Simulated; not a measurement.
# PbO (model cell, started as zinc blende): following an unstable mode

Which phase does PbO (model cell, started as zinc blende) fall into along its unstable mode, and how much energy does it gain?

Program: an electronic-structure code. Level of theory: DFT PBEsol, scalar-relativistic, plane waves, PAW. Results are calculated unless marked as measured.

The structure was built from a prototype and need not be the compound's stable phase.

### Step 1. Set-up

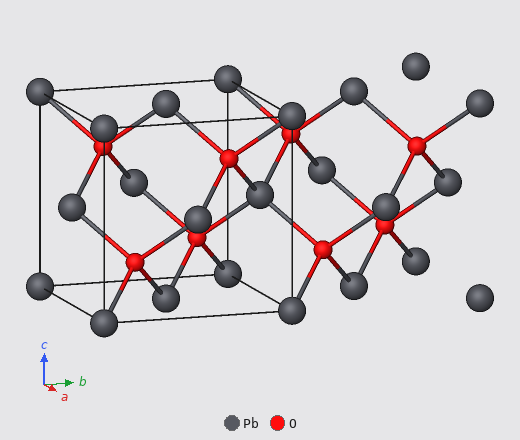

The cell as given, slightly off an axis (lead dark grey, oxygen red). 1×2×1 cells are drawn. This picture shows the conventional cell, with its axes. Bonds to atoms that aren't drawn are left out. Some periodic images of atoms are drawn too.

### Step 2. Response at finite wavevector

The cell comes from relaxations at this level that are not shown. Stability and thermal properties need the whole zone. Linear response on a 4×4×4 q mesh gives force constants as far as a supercell of that size would, and the tensors from the zone-centre run are typed in so that the long-range dipole term is interpolated apart.

input.yaml

```yaml
crystal:
  lattice:
    - [0.0, 2.7862023436, 2.7862023436]
    - [2.7862023436, 0.0, 2.7862023436]
    - [2.7862023436, 2.7862023436, 0.0]
  atoms:
    - { symbol: Pb, position: [0.0, 0.0, 0.0] }
    - { symbol: O, position: [0.25, 0.25, 0.25] }
kpoints:
  mp_grid: { grid: [12, 12, 12] }
hamiltonian:
  xc: pbesol
scf:
  occupations: { method: fixed }
output:
  eigenvalues: true
phonons:
  method: dfpt
  qmesh: [4, 4, 4]
  temperatures: { t_max: 1000, t_step: 50 }
  qpath:
    path:
      - [[0.0, 0.0, 0.0], [-0.5, -0.5, 0.0], [-0.375, -0.375, 0.25]]
      - [[-0.375, 0.0, 0.375], [0.0, 0.0, 0.0], [0.0, 0.0, 0.5], [-0.5, -0.25, 0.25], [-0.5, -0.5, 0.0]]
    npoints: 10
  non_analytic_term:
    high_frequency_dielectric_tensor: [[8.7173, 0.0, 0.0], [0.0, 8.7173, 0.0], [0.0, 0.0, 8.7173]]
    born_effective_charges:
      - { species: Pb, tensor: [[2.1253, 0.0, 0.0], [0.0, 2.1253, 0.0], [0.0, 0.0, 2.1253]] }
      - { species: O, tensor: [[-2.1253, 0.0, 0.0], [0.0, -2.1253, 0.0], [0.0, 0.0, -2.1253]] }
    source: "zone-centre run at this cell"
```

Launch:

```
$ dft run input.yaml --threads 4 --pin off --max-ram 7168MiB --backend cpu --events-out ev --progress --plain --runs-dir out
```

Numbers of over 12 decimals in the logs are rounded to 6 here.

What it wrote:

```text
Warning: phonons: the dynamical matrix that this run interpolates holds no multipole term above the dipole-dipole one, and a site of this crystal is no centre of inversion, so its interpolated transverse optical and acoustic branches and sound speeds can stay off near Gamma, and the density of states and the thermodynamics with them. What a run solves at a wave vector of phonons.qpoints, Gamma apart, where the deck admits one, is free of this, and under fd what a larger phonons.supercell samples
Engine: dft, x86_64-unknown-linux-gnu
Pseudopotentials: kind: paw
Pseudopotential: Pb, paw, valence charge 14, recommended cutoff 420 eV (normal), Pb.paw
Pseudopotential: O, paw, valence charge 6, recommended cutoff 420 eV (normal), O.paw
Functional definition: PBEsol
  exchange = pbesol_x
  correlation = pbesol_c
Crystal: 2 atoms, lattice volume = 43.258 Å³
Basis set: ecut = 420 eV, 869 PW (Γ), exchange–correlation on 54×54×54 points (8 copies of the dense FFT grid, shifted against one another)
Bands: 14, of which v1, the nominal top of the filled ones, is band 10 counted from 1 (9 counted from 0)
Symmetry: 24 space group operations
k-points: 72 of 1728 (time reversal used)
Non-local potential: Pb, projectors of the file, l = 0: 2, l = 1: 2, l = 2: 2, l = 3: 2
Non-local potential: O, projectors of the file, l = 0: 2, l = 1: 2, l = 2: 1
PAW form: soft (Blöchl's): semilocal exchange-correlation on the pseudo side does not see the compensation charge
PAW frozen core: Pb, regenerated for the run's functional, and the local potential with it (the file was generated under x = pbe(κ = 0.804, μ = 0.219515), c = pbe(β = 0.066725))
PAW frozen core: O, regenerated for the run's functional, and the local potential with it (the file was generated under x = pbe(κ = 0.804, μ = 0.219515), c = pbe(β = 0.066725))
PAW one-centre angular grid: Pb, 590 points (default); XC on 64 Gauss nodes
PAW one-centre angular grid: O, 110 points (default); XC on 64 Gauss nodes
Initial density: superposition of atomic densities (neutral atoms: chi_scale 0, normalization atom), corrected by the library's trained network
Initial wavefunctions: pseudopotential atomic-orbital guess
Functional: x = pbesol(κ = 0.804, μ = 0.123457), c = pbesol(β = 0.046)
SCF iter   1: F=—  HF=-12315.002850 eV  |F-HF|=—  |Δ(HF+E_count)|=         —  Δρ=1.96e-2  dr2=1.73e-1  ethr=1.77e-3  ⟨swp⟩=4.3  Hψ=4615  notcnv=0  defer=107
preconditioner: auto → none  [insulator: Δε(μ)=0.054 eV  Ē_g=16.554 eV  n_scr=14 (ndim 8)  ℏωp=25.2 eV  f_vac=0.078  ε∞_Penn≈3.3]
SCF iter   2: F=—  HF=-12315.028121 eV  |F-HF|=—  |Δ(HF+E_count)|=   2.53e-2  Δρ=2.58e-2  dr2=2.83e-1  ethr=8.65e-4  ⟨swp⟩=2.3  Hψ=2507  notcnv=0  defer=114
SCF iter   3: F=—  HF=-12314.972963 eV  |F-HF|=—  |Δ(HF+E_count)|=   5.52e-2  Δρ=5.98e-3  dr2=1.48e-2  ethr=8.65e-4  ⟨swp⟩=2.0  Hψ=1355  notcnv=0  defer=121
SCF iter   4: F=—  HF=-12314.970359 eV  |F-HF|=—  |Δ(HF+E_count)|=   2.60e-3  Δρ=6.88e-4  dr2=2.83e-4  ethr=7.40e-5  ⟨swp⟩=2.3  Hψ=1883  notcnv=0  defer=131
SCF iter   5: F=—  HF=-12314.970322 eV  |F-HF|=—  |Δ(HF+E_count)|=   3.77e-5  Δρ=1.11e-4  dr2=4.83e-6  ethr=1.41e-6  ⟨swp⟩=2.1  Hψ=1262  notcnv=0  defer=127
SCF iter   6: F=—  HF=-12314.970325 eV  |F-HF|=—  |Δ(HF+E_count)|=   3.12e-6  Δρ=1.18e-5  dr2=6.44e-8  ethr=2.41e-8  ⟨swp⟩=2.0  Hψ=1310  notcnv=0  defer=62
SCF iter   7: F=—  HF=-12314.970326 eV  |F-HF|=—  |Δ(HF+E_count)|=   1.63e-6  Δρ=2.43e-6  dr2=1.95e-9  ethr=3.22e-10  ⟨swp⟩=2.0  Hψ=1315  notcnv=0  defer=30
SCF iter   8: F=—  HF=-12314.970326 eV  |F-HF|=—  |Δ(HF+E_count)|=   1.91e-9  Δρ=2.14e-7  dr2=1.29e-11  ethr=9.74e-12  ⟨swp⟩=2.1  Hψ=1373  notcnv=0  defer=30
SCF iter   9: F=-12314.970326 eV  HF=-12314.970326 eV  |F-HF|=0.00e0  |Δ(HF+E_count)|=  3.64e-12  Δρ=2.87e-8  dr2=5.15e-13  ethr=1.00e-12  ⟨swp⟩=7.3  Hψ=5562  notcnv=0
SCF 1 converged in 9 iterations: F = -12314.970326 eV  dr2 = 5.15e-13
  greatest PAW one-centre occupation: 0.981 electrons in one spin orbital (limit 2), on the Pb atom at site 0 (counted from 0), in its partial waves of l = 2
NSCF: frozen V_eff on 72 k-points
NSCF: frozen V_eff on 163 k-points
DFPT response loops at q = (0, 0, 0) (fractional): preconditioner auto → none (the input reference at scf.mixing.eps_inf says where Resta's filter doesn't serve); β = 0.50; Broyden in place of MSR1
NSCF: frozen V_eff on 1872 k-points
DFPT response loops at q = (0, 0, 0.25) (fractional): preconditioner auto → Resta (q_TF=auto, 2.399 Å⁻¹)  ε∞=13.9 (no band partly filled); β = 1.00, the filter's whole step (`scf.mixing.beta` (0.50) is not read by the response loops at its default; to damp them type it under 1.00, their step now; it binds the ground state too); Broyden in place of MSR1
NSCF: frozen V_eff on 952 k-points
DFPT response loops at q = (0, 0, -0.5) (fractional): mixed as the last ones told, above
NSCF: frozen V_eff on 1020 k-points
DFPT response loops at q = (0, 0.25, 0.25) (fractional): mixed as the last ones told, above
NSCF: frozen V_eff on 3456 k-points
DFPT response loops at q = (0, 0.25, -0.5) (fractional): mixed as the last ones told, above
NSCF: frozen V_eff on 1872 k-points
DFPT response loops at q = (0, 0.25, -0.25) (fractional): mixed as the last ones told, above
NSCF: frozen V_eff on 560 k-points
DFPT response loops at q = (0, -0.5, -0.5) (fractional): mixed as the last ones told, above
NSCF: frozen V_eff on 1020 k-points
DFPT response loops at q = (0.25, -0.5, -0.25) (fractional): mixed as the last ones told, above
SCF converged after 9 iterations
Free energy (F): -12314.970326 eV
Harris-Foulkes:  -12314.970326 eV  (|F-HF|=0.00e0)
Internal energy: -12314.970326 eV  (E = F + TS)
E sigma→0 (E₀):  -12314.970326 eV
Fermi energy:    7.819108 eV
--- Per-component energies (eV) ---
  E_band       = -71.788660
  E_kinetic    = 460.802703
  E_local      = -1521.186268  (includes V_loc(G=0)·N_el)
  E_nonlocal   = 400.514308
  E_hartree    = 590.448632
  E_xc         = -292.049946
  E_vxc        = -226.235744  (∫ρ·V_xc dr)
  E_paw        = -10405.190289  (= ΣΔE_a)
  E_vpaw       = -366.583290  (= ΣTr[D̂ρ^β])
  E_aug_tail   = 0.002373  (compensation charges beyond the density's cutoff)
  E_ewald      = -1548.409244
  E_core_change = 0.097405  (= ΣΔE_core)
  E_smearing   = -0.000000  (= −TS)
  E_closure    = 0.000000  (closes the sum)
  Σ components = -12314.970326   (vs F -12314.970326, Δ=0.00e0)
--- Band table (eV; the first three rows and the last of 72) ---
  k-point 0: bands = [... 6 lower, 0.9497, 5.4513, 5.4513, 5.4513, 13.0827, 13.0827, 13.0827, 15.8865]
  k-point 1: bands = [... 6 lower, 0.8864, 5.4164, 5.4164, 5.4817, 12.4547, 13.1175, 13.1175, 16.5848]
  k-point 2: bands = [... 6 lower, 0.7066, 5.3234, 5.3234, 5.5492, 11.4758, 13.1969, 13.1969, 17.2516]
  k-point 71: bands = [... 6 lower, -0.0836, 3.7933, 3.8725, 7.8191, 10.1453, 11.0766, 12.9365, 16.5007]
--- Phonons (Γ-DFPT): 2 representative perturbations + reference (Σ response iterations 7) ---
  ASR residual: 3.147e-5 → 0.000e0 eV/Å²; symmetrization residual: 1.220e-6 eV/Å²
  ASR residual per site (eV/Å²): 3.15e-5 2.91e-5
  Γ frequencies (cm⁻¹): 0.00 0.00 0.00 252.39 252.39 252.39
--- Phonons (arbitrary-q DFPT): 8 irreducible q on the 4×4×4 mesh ---
  q = [0.0000, 0.0000, 0.0000] (star 1, of the zone-centre solve; hermiticity 7.01e-7, symmetrization 1.32e-12): -0.00 0.00 0.00 252.39 252.39 252.39
  q = [0.0000, 0.0000, 0.2500] (star 8, 2 solved perturbations on 936 of 1728 k-point pairs; hermiticity 7.26e-7, symmetrization 7.14e-13): -1.35 -1.35 73.01 234.38 234.38 318.68
  q = [0.0000, 0.0000, -0.5000] (star 4, 2 solved perturbations on 476 of 1728 k-point pairs; hermiticity 1.32e-7, symmetrization 5.17e-13): 13.74 13.74 120.67 207.53 207.53 305.68
  q = [0.0000, 0.2500, 0.2500] (star 6, 4 solved perturbations in 1608 linear systems a pass and spin channel, the states on 510 of 1728 k-point pairs; hermiticity 1.06e-6, symmetrization 1.98e-13): -56.01 -56.01 82.34 168.66 168.66 346.57
  q = [0.0000, 0.2500, -0.5000] (star 24, 4 solved perturbations in 5328 linear systems a pass and spin channel, the states on 1728 of 1728 k-point pairs; hermiticity 4.35e-7, symmetrization 2.05e-13): -73.11 -64.15 113.20 124.90 140.53 329.94
  q = [0.0000, 0.2500, -0.2500] (star 12, 4 solved perturbations in 2892 linear systems a pass and spin channel, the states on 936 of 1728 k-point pairs; hermiticity 1.12e-6, symmetrization 1.42e-12): -58.23 4.81 99.28 144.42 203.39 320.52
  q = [0.0000, -0.5000, -0.5000] (star 3, 4 solved perturbations in 886 linear systems a pass and spin channel, the states on 280 of 1728 k-point pairs; hermiticity 5.90e-7, symmetrization 2.45e-13): -140.56 -140.56 97.14 97.14 118.57 344.07
  q = [0.2500, -0.5000, -0.2500] (star 6, 4 solved perturbations in 1544 linear systems a pass and spin channel, the states on 510 of 1728 k-point pairs; hermiticity 5.93e-7, symmetrization 3.84e-13): -119.75 -90.22 104.75 114.93 118.74 323.39
  sum rule: each row above includes the acoustic sum rule's correction from the zone centre's row sums; it moved no ω² by more than (0.70 cm⁻¹)²
  mesh force constants: q→R imaginary residual 8.60e-19; ASR residual 3.147e-5 → 0.000e0 eV/Å²; symmetrization residual 5.329e-15 eV/Å²
  interpolated dispersion: 63 rows × 6 modes
  density of states and harmonic sums: on the 20×20×20 q-mesh, interpolated from the force constants of a 4×4×4 supercell (with the dipole–dipole term of supplied tensors)
  largest difference from the sums on the solved wave vectors: F 1.95e-2 eV, S 1.97e-5 and C_V 1.41e-6 eV/K
  zero-point energy: 0.046772 eV/cell   skipped modes (ω ≤ 0): 432, of them read as no rigid motion or as one in doubt: 429 (1.704e0 modes/cell left out, lowest -140.56 cm⁻¹)   left out of the sums: 2.84e-1 of the cell's modes: C_V's classical limit lies that fraction below 3 k_B per atom; for a crystal, a wire or a layer, F and S can be off by more, and a phonons.interpolated_qmesh denser along its periods is the remedy for the sampling
```

Elapsed: 2 min, on 4 threads of Intel Xeon 6975P-C (Granite Rapids), shared host; peak memory 2.5 GiB.

Reading the cycles: dr2 is the Hartree energy of the density residual (eV), the measure of convergence; HF is the Harris–Foulkes estimate of the energy, which meets the free energy F at convergence.

This step gave:

| Quantity | Value |
| --- | --- |
| gap on the k-mesh | 0.3120 eV |
| volume per atom | 21.63 Å³ |
| sum-rule residual before enforcement | 3.15e-5 eV/Å² |
| lowest frequency on the path | -140.6 cm⁻¹ |
| point group | -43m |
| highest frequency on the path or at a solved wavevector | 348 cm⁻¹ |
| highest optical mode at the zone centre (no LO-TO term) | 252.4 cm⁻¹ |
| lowest optical zone-centre mode | 252.4 cm⁻¹ |
| lowest mode on the q mesh (acoustic modes at Γ apart) | -140.6 cm⁻¹ |

Frequencies (cm⁻¹) solved at each irreducible wavevector; negative means imaginary. Frequencies by wavevector, by row:

```csv
q in reciprocal lattice units,star,mode 1,mode 2,mode 3,mode 4,mode 5,mode 6
0 0 0,1,0,0,0,252.4,252.4,252.4
0 0 0.25,8,-1.4,-1.4,73,234.4,234.4,318.7
0 0 -0.5,4,13.7,13.7,120.7,207.5,207.5,305.7
0 0.25 0.25,6,-56,-56,82.3,168.7,168.7,346.6
0 0.25 -0.5,24,-73.1,-64.2,113.2,124.9,140.5,329.9
0 0.25 -0.25,12,-58.2,4.8,99.3,144.4,203.4,320.5
0 -0.5 -0.5,3,-140.6,-140.6,97.1,97.1,118.6,344.1
0.25 -0.5 -0.25,6,-119.8,-90.2,104.8,114.9,118.7,323.4
```

Interpolated from a 4×4×4 q mesh, with the LO-TO term (at Γ the limit along the path; where Γ stands inside the path, tables give the limit on arrival). The phonon branches at the labelled points (cm⁻¹):

```csv
point,branch 1,branch 2,branch 3,branch 4,branch 5,branch 6
Γ,0,0,0,252,252,322
X,-141,-141,97,97,119,344
U,-130,-84,104,120,123,333
jump to K,-130,-84,104,120,123,333
Γ,0,0,0,252,252,322
L,14,14,121,208,208,306
W,-120,-90,105,115,119,323
X,-141,-141,97,97,119,344
```

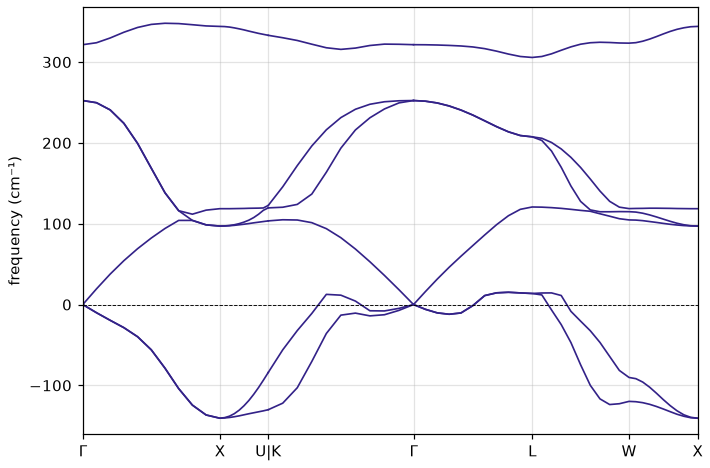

Phonon branches along the path.

Symmetry leaves 8 wavevectors to solve. The lowest mode among them, the acoustic zeros apart, lies at q = (0, -0.5, -0.5) and is imaginary, 140.6i cm⁻¹, so the energy falls along it.

### Step 3. The mode frozen in, largest atomic shift 0 Å

The mode followed lies at q = (0, -0.5, -0.5) with frequency 140.6i cm⁻¹ and is 2-fold degenerate, the softest among the wavevectors solved. At small amplitude the distorted cell has space group no. 31 by a symmetry search on the positions. The undistorted cell that holds it gives the zero of energy on the same k mesh.

System of this step: PbO (model cell, started as zinc blende). It takes space group F-43m (No. 216, cubic). The conventional cell has a = 5.572 Å, b = 5.572 Å, c = 5.572 Å, α = 90.00°, β = 90.00°, γ = 90.00°. Nearest to Pb lie 4 O at 2.41 Å. Nearest to O lie 4 Pb at 2.41 Å. Farther neighbours and most contacts between anions are not listed.

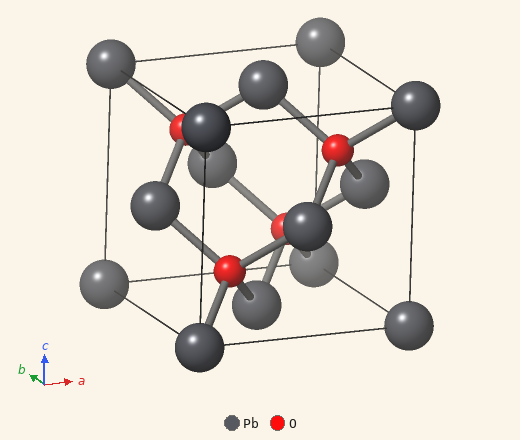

The cell of this step (lead dark grey, oxygen red). Bonds to atoms that aren't drawn are left out. Some periodic images of atoms are drawn too.

input.yaml

```yaml
crystal:
  lattice:
    - [0.0, -2.7862023436, -2.7862023436]
    - [0.0, 2.7862023436, -2.7862023436]
    - [5.5724046872, 0.0, 0.0]
  atoms:
    - { symbol: Pb, position: [0.5, 0.5, 0.5] }
    - { symbol: Pb, position: [0.0, 0.0, 0.0] }
    - { symbol: O, position: [0.0, 0.5, 0.75] }
    - { symbol: O, position: [0.5, 0.0, 0.25] }
kpoints:
  mp_grid: { grid: [8, 8, 6] }
hamiltonian:
  xc: pbesol
scf:
  occupations: { method: gaussian, width: 0.02 }
output:
  forces: true
  stress: true
  eigenvalues: true
```

What it wrote:

```text
[...]
Crystal: 4 atoms, lattice volume = 86.516 Å³
Basis set: ecut = 420 eV, 1715 PW (Γ), exchange–correlation on 54×54×80 points (8 copies of the dense FFT grid, shifted against one another)
Bands: 24, of which v1, the nominal top of the filled ones, is band 20 counted from 1 (19 counted from 0)
Symmetry: 16 space group operations
[...]
k-points: 60 of 384 (time reversal used)
[...]
--- Band table (eV; the first three rows and the last of 60) ---
  k-point 0: bands = [... 16 lower, 5.4516, 5.4516, 5.4516, 7.6326, 8.1312, 13.0828, 13.0828, 13.0828]
  k-point 1: bands = [... 16 lower, 5.3574, 5.3574, 5.5885, 7.3736, 8.4589, 12.3182, 13.1006, 13.1006]
  k-point 2: bands = [... 16 lower, 5.1072, 5.1072, 5.9523, 6.9355, 9.1090, 11.0958, 13.1709, 13.1709]
  k-point 59: bands = [... 16 lower, 3.8727, 3.8727, 7.8194, 7.8194, 10.1455, 10.1455, 11.0766, 11.0766]
[key lines of the parts left out:]
SCF converged after 8 iterations
Free energy (F): -24629.940760 eV
Fermi energy:    7.975734 eV
P = ⅓ Tr σ = -0.0041 GPa (-0.041 kbar)
```

Wall time 1.6 s (4 threads); peak memory 0.47 GiB; 5.9 s of CPU time.

This step gave:

| Quantity | Value |
| --- | --- |
| pressure | -0.004126 GPa |
| gap on the k-mesh | 0.3119 eV |
| energy from the undistorted cell | 0 meV/atom |

At this level the gap is 0.31 eV on the k-mesh of the self-consistent run, which can miss the band edges.

### Step 4. The mode frozen in, largest atomic shift 0.32 Å

The atoms are moved along the unstable eigenvector, the largest shift by 0.32 Å, with the cell fixed.

input.yaml, the sections that differ from step 3:

```yaml
crystal:
  lattice:
    - [0.0, -2.7862023436, -2.7862023436]
    - [0.0, 2.7862023436, -2.7862023436]
    - [5.5724046872, 0.0, 0.0]
  atoms:
    - { symbol: Pb, position: [0.5062523343, 0.5, 0.5] }
    - { symbol: Pb, position: [-0.0062523343, 0.0, 0.0] }
    - { symbol: O, position: [0.0812123967, 0.5, 0.75] }
    - { symbol: O, position: [0.4187876033, 0.0, 0.25] }
# kpoints, hamiltonian, scf, output: as in step 3
```

What it wrote:

```text
[...]
Crystal: 4 atoms, lattice volume = 86.516 Å³
Basis set: ecut = 420 eV, 1715 PW (Γ), exchange–correlation on 54×54×80 points (8 copies of the dense FFT grid, shifted against one another)
Bands: 24, of which v1, the nominal top of the filled ones, is band 20 counted from 1 (19 counted from 0)
Symmetry: 4 space group operations
[...]
k-points: 100 of 384 (time reversal used)
[...]
--- Band table (eV; the first three rows and the last of 100) ---
  k-point 0: bands = [... 16 lower, 5.3637, 5.4299, 5.5041, 7.4450, 8.2421, 12.0851, 12.9773, 13.1827]
  k-point 1: bands = [... 16 lower, 5.2909, 5.3310, 5.6146, 7.1285, 8.6211, 11.7428, 13.0035, 13.2877]
  k-point 2: bands = [... 16 lower, 5.0691, 5.0752, 5.8936, 6.6663, 9.2953, 10.9514, 13.0876, 13.3872]
  k-point 99: bands = [... 16 lower, 3.9077, 3.9077, 7.3446, 7.3446, 10.3929, 10.3929, 11.0048, 11.0048]
[key lines of the parts left out:]
SCF converged after 8 iterations
Free energy (F): -24629.991957 eV
Fermi energy:    7.867987 eV
P = ⅓ Tr σ = 0.3720 GPa (3.720 kbar)
```

It took 2.3 s on 4 threads; peak memory 0.53 GiB.

This step gave:

```
pressure                         : 0.3720 GPa
gap on the k-mesh                : 0.7489 eV
energy from the undistorted cell : -12.80 meV/atom
```

The energy, extrapolated to zero smearing, is -12.80 meV/atom against the undistorted cell.

The run ends at a pressure of 0.37 GPa, with forces up to 0.73 eV/Å.

### Step 5. Energy along the mode, all amplitudes (two of the runs are shown above)

An imaginary frequency means negative curvature, so the energy should fall and then rise again as anharmonic terms take over.

This step gave:

```yaml
depth_at_the_lowest_point_sampled: 12.80 meV/atom
largest_atomic_shift_at_that_point: 0.32 Å
```

Table of energy from the parent by largest atomic shift:

```csv
largest atomic shift (Å),energy from the parent (meV/atom)
0.000,0
0.040,-0.5
0.080,-1.93
0.140,-5.37
0.220,-10.6
0.320,-12.8
0.450,5.14
```

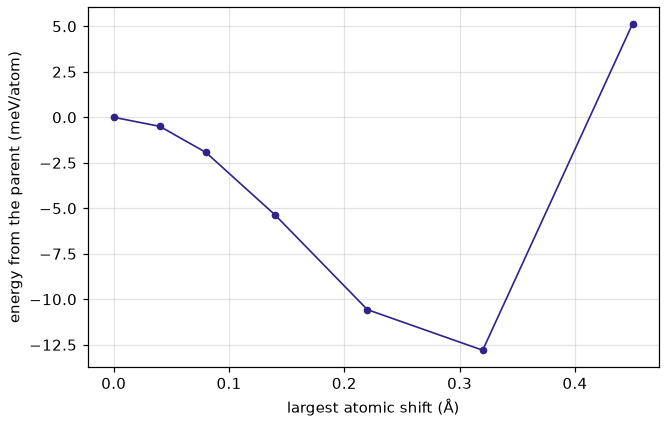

Energy from the parent, plotted against largest atomic shift.

Displacement at unit largest shift by atom:

```csv
atom,x (Å),y (Å),z (Å),size
Pb1,0.000,-0.054,-0.054,0.076
Pb2,0.000,0.054,0.054,0.076
O3,0.000,-0.707,-0.707,1.000
O4,0.000,0.707,0.707,1.000
```

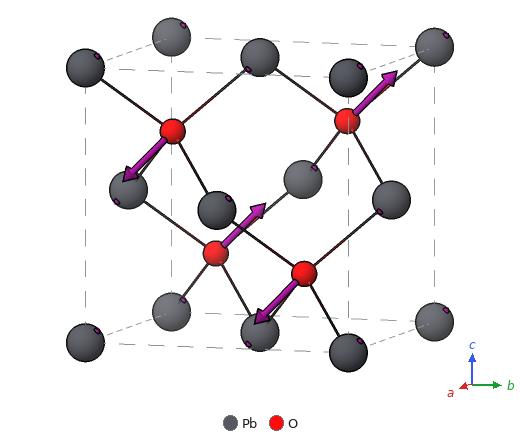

Displacement at unit largest shift as arrows, the longest 1.000 Å. Bonds to atoms that aren't drawn are left out. Some periodic images of atoms are drawn too.

The lowest of the steps tried is at 0.32 Å, 12.8 meV/atom below the parent; the bottom of the well need not coincide with a step.

(Continued in part 2 of 3.)

[Logs are printed without paths, hosts, clocks, repeated set-up lines and the standing remarks that a program may print on its own settings, such as how far it seeks lower states.]

[Hosts, paths, dates, database ids (printed as entryN), source tags and the programs' standing remarks are cut or masked in the printed files.]
